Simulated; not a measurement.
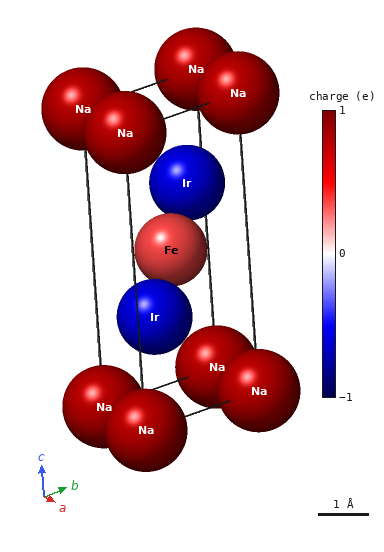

View slightly off an axis, drawn as a spheres-only model. The simulation cell is drawn as a box. The atoms of this NaFeIr2 cell are coloured by their Bader charge.

Calculation details: unnamed code, DFT, PAW plane waves, r2SCAN; plane waves to 500 eV, 10×10×10 k-mesh, Fermi-Dirac smearing of 0.1 eV, no spin polarisation (a spin-restricted run, not always the ground state). The pressure of the cell is 72 GPa.

**Summarise the charge transfer.**

Most positive: Na; most negative: Ir. Charges: about Na +0.7 e; Fe +0.4 e; Ir -0.6 e.

The picture shows a generated cell, made by putting these elements into a known structure type (the compound may or may not exist in this form); the geometry isn't optimised. A calculation with the program used it as input.

At this level of theory the cell isn't at rest (compressed, at 72 GPa and force components up to 6.0 eV/Å), so its distances can differ from those at equilibrium, the more so the softer the solid.

The run behind this (4 atoms in its input) took 95 s of wall time on one thread (processor not recorded). The program was a development build.
